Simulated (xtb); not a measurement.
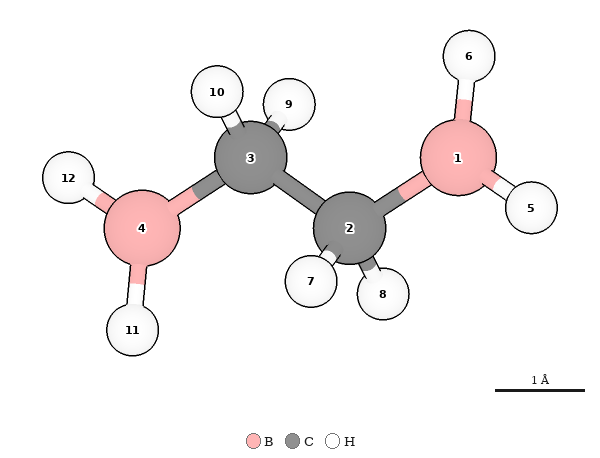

Fig. 1: The structure as given in the input (ball-and-stick view, seen at a tilt; atoms are numbered from 1 in the order of the input). Bond lengths as drawn: B–C 1.57 Å, B–H 1.17 Å, C–C 1.54 Å and C–H 1.09 to 1.10 Å.

# Run report: C2H8B2, single-point calculation

System: C2H8B2.
Method: PTB, in an applied electric field (xtb 6.7.1 later snapshot).

The geometry comes from this level: GFN2-xTB.

**Input (struc.xyz)**
```
12

B     -0.72746     1.87349    -0.34364
C     -0.54081     0.32115    -0.44253
C      0.54479    -0.32035     0.43771
B      0.72659    -1.87383     0.34479
H     -1.48351     2.40310    -1.06342
H     -0.14074     2.51337     0.44091
H     -0.36798     0.03307    -1.48450
H     -1.50529    -0.14064    -0.19881
H      0.37083    -0.03285     1.47991
H      1.50906     0.14217     0.19542
H      0.11980    -2.51876    -0.42000
H      1.49473    -2.39992     1.05415
```

Machine: 1 thread of Arm Neoverse V2, 128 GiB of memory available, shared host.

Command:
```bash
xtb -c 0 --efield -0.01,0.0,0.0 --ptb -P 1 -- struc.xyz | tee xtb.out
```

**What the program printed**
```
* xtb version 6.7.1
   ID    Z sym.   atoms
    1    5 B      1, 4
    2    6 C      2, 3
    3    1 H      5-12

           -------------------------------------------------
          |                Calculation Setup                |
           -------------------------------------------------

          program call               : xtb -c 0 --efield -0.01,0.0,0.0 --ptb -P 1 -- struc.xyz
          coordinate file            : struc.xyz
          omp threads                :                     1

   --------------------------------------
   --- external electric field / a.u. ---
   x =  -0.0100 y =   0.0000 z =   0.0000
   --------------------------------------

           -------------------------------------------------
          |                      P T B                      |
           -------------------------------------------------

                              @@@ @

          ...................................................
          :                      SETUP                      :
          :.................................................:
          :  # atomic orbitals                  92          :
          :  # shells                           44          :
          :  # electrons                        22          :
          :  # open shells                       0          :
          :  max. iterations                     2          :
          :  Hamiltonian                       PTB          :
          :  PC potential                    false          :
          :  electronic temp.          300.0000000     K    :
          :  -> integral cutoff          0.2500000E+02      :
          :  verbosity level                     2          :
          ...................................................

          --- Calculation progress: ---
              1st iteration...
              2nd iteration...
          --- Two-step SCF done. ---

           -------------------------------------------------
          |                Property Printout                |
           -------------------------------------------------

    * Orbital Energies and Occupations

         #    Occupation            Energy/Eh            Energy/eV
      -------------------------------------------------------------
         1        2.0000           -0.9169503             -24.9515
         2        2.0000           -0.8005347             -21.7837
         3        2.0000           -0.6793170             -18.4852
         4        2.0000           -0.6594554             -17.9447
         5        2.0000           -0.5339988             -14.5308
         6        2.0000           -0.5030515             -13.6887
         7        2.0000           -0.4763434             -12.9620
         8        2.0000           -0.4376011             -11.9077
         9        2.0000           -0.4217454             -11.4763
        10        2.0000           -0.3995956             -10.8736
        11        2.0000           -0.3881713             -10.5627 (HOMO)
        12                         -0.0079939              -0.2175 (LUMO)
        13                          0.0186812               0.5083
        14                          0.2121040               5.7716
        15                          0.2577957               7.0150
        16                          0.2753464               7.4926
        17                          0.2882806               7.8445
        18                          0.3343678               9.0986
        19                          0.3402726               9.2593
        20                          0.3595753               9.7845
        21                          0.3921220              10.6702
        22                          0.4062487              11.0546
       ...                                ...                  ...
        92                        327.1873773            8903.2217
      -------------------------------------------------------------
                  HL-Gap            0.3801773 Eh           10.3452 eV
             Fermi-level            0.0000000 Eh            0.0000 eV

    * Atomic partial charges (q)     Shell populations (p)
    ------------------------------------------------------------------------------------
      #  sym   q                     1          2          3          4          5
    ------------------------------------------------------------------------------------
      1  B     0.13039               0.56919    0.21615    1.49168    0.37840    0.21419
      2  C    -0.17017               0.53375    0.26126    2.21169    0.90713    0.25634
      3  C    -0.18076               0.53448    0.26128    2.20886    0.91127    0.26487
      4  B     0.12829               0.56940    0.21616    1.49061    0.37929    0.21626
      5  H    -0.01856               0.74349    0.18190    0.09317
      6  H    -0.03199               0.74842    0.19048    0.09310
      7  H     0.04532               0.66367    0.13882    0.15219
      8  H     0.06428               0.65034    0.13460    0.15078
      9  H     0.04962               0.66073    0.13810    0.15155
     10  H     0.03832               0.66586    0.13971    0.15611
     11  H    -0.02212               0.74162    0.18784    0.09265
     12  H    -0.03263               0.75326    0.18547    0.09390
    ------------------------------------------------------------------------------------
      total:   0.00000

Wiberg/Mayer (AO) data.
largest (>0.10) Wiberg bond orders for each atom

 ---------------------------------------------------------------------------
     #   Z sym  total        # sym  WBO       # sym  WBO       # sym  WBO
 ---------------------------------------------------------------------------
     1   5      3.009 --     2      1.040     5      0.971     6      0.970
     2   6      3.992 --     1      1.040     3      0.980     7      0.974
                             8      0.960
     3   6      4.003 --     4      1.041     2      0.980    10      0.975
                             9      0.970
     4   5      3.011 --     3      1.041    12      0.974    11      0.968
     5   1      1.018 --     1      0.971
     6   1      1.029 --     1      0.970
     7   1      1.036 --     2      0.974
     8   1      1.030 --     2      0.960
     9   1      1.034 --     3      0.970
    10   1      1.047 --     3      0.975
    11   1      1.025 --     4      0.968
    12   1      1.023 --     4      0.974
 ---------------------------------------------------------------------------

Topologies differ in total number of bonds
Writing topology from bond orders to xtbtopo.mol

 --------------------------------------
    Molecular dipole moment (a.u.)
    X        Y        Z
 --------------------------------------
   -0.3607   0.0015  -0.0165
 --------------------------------------
    Total dipole moment (a.u. / Debye):
    0.3611   0.9178

 --------------------------------------
    Molecular quadrupole tensor: (a.u.)
         X         Y         Z
    X    1.6977
    Y    3.6161   -3.3722
    Z   -2.0748    1.1134    1.6745

------------------------------------------------------------------------
------------------------------------------------------------------------
 total:
 *  cpu-time:     0 d,  0 h,  0 min,  0.014 sec
 * ratio c/w:     0.999 speedup
 SCF:
 *  cpu-time:     0 d,  0 h,  0 min,  0.013 sec
 * ratio c/w:     0.999 speedup
```

**Standard error**
```
normal termination of xtb
```

**Results in brief**

| quantity | value |
| --- | --- |
| outcome | converged |
| electrons treated | 22 |
| HOMO | −10.56 eV |
| LUMO | −0.22 eV |
| dipole moment | 0.92 D |
| peak memory | 0.071 GiB |
